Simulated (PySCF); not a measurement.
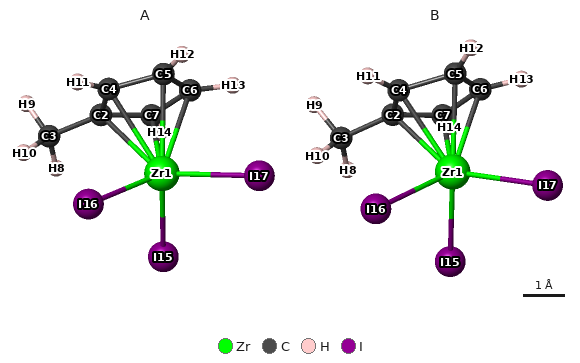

Two geometries of C$_{6}$H$_{7}$I$_{3}$Zr, drawn at one scale. One is the start of a relaxation, the other its converged end. The picture is a ball-and-stick view, seen at a tilt.

The calculation used PBE0-D3(BJ)/def2-SVP geometry optimisation, gas phase (PySCF). 

Which geometry has the lower energy?

Structure A is the relaxed one. The start comes from GFN2-xTB. Its atoms were then displaced at random by about 0.03 Å. Over 11 geometry steps the energy falls by 32.7 kcal/mol. The atom that moves furthest after the best rigid fit is I17 (0.25 Å). By element the largest moves are I 0.25 Å, H 0.19 Å, Zr 0.12 Å, C 0.11 Å. Near-neighbour distances that change, for instance: Zr1–I16 2.929 → 2.728 Å, C2–C4 1.304 → 1.422 Å, Zr1–C2 2.388 → 2.494 Å, Zr1–C7 2.391 → 2.482 Å. Among the angles between lasting bonds that change: Zr1–C5–H12 130.9° → 117.7°, C5–C4–H11 116.8° → 125.8°, Zr1–C4–H11 127.4° → 119.3°. Cost: 32 min on 1 thread of Intel(R) Xeon(R) Processor @ 2.50GHz, with other jobs on the host.
